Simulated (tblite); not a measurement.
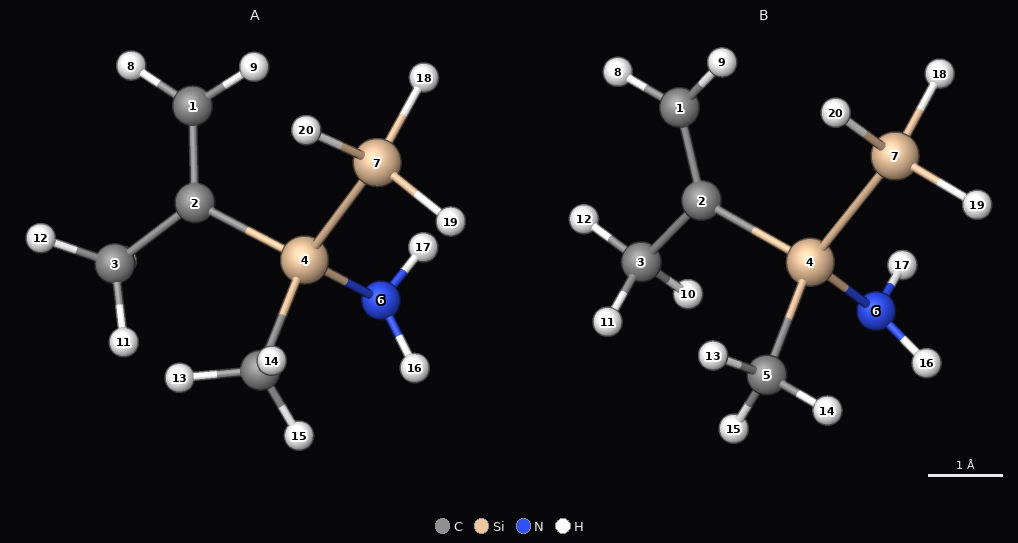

Two geometries of C₄H₁₃NSi₂, drawn at one scale. One is the start of a relaxation, the other its converged end. The picture is a ball-and-stick view, seen at a tilt.

Theory: GFN2-xTB geometry optimisation, gas phase (tblite). 

Which one is relaxed?

Answer. Structure B is the relaxed one. The largest move after the best rigid fit is that of H12, 1.26 Å. Largest moves by element: H 1.26 Å, C 0.43 Å, N 0.25 Å, Si 0.15 Å. Among the contacts that change: Si4–Si7 2.219 → 2.322 Å, C2–Si4 1.858 → 1.904 Å, Si4–C5 1.865 → 1.909 Å, N6–H16 1.046 → 1.008 Å. Bond angles that change, for instance: H16–N6–H17 116.3° → 109.4°, C1–C2–Si4 116.8° → 121.8°, H18–Si7–H19 109.9° → 104.9°. Among other motions, groups turn about Si4–C5 by about 60°, C2–C3 by about 50°, C2–Si4 by about 25°. Over 183 geometry steps the energy falls by 12.8 kcal/mol. The run took 2.5 s on 1 thread of Arm Neoverse N1 (shared host).
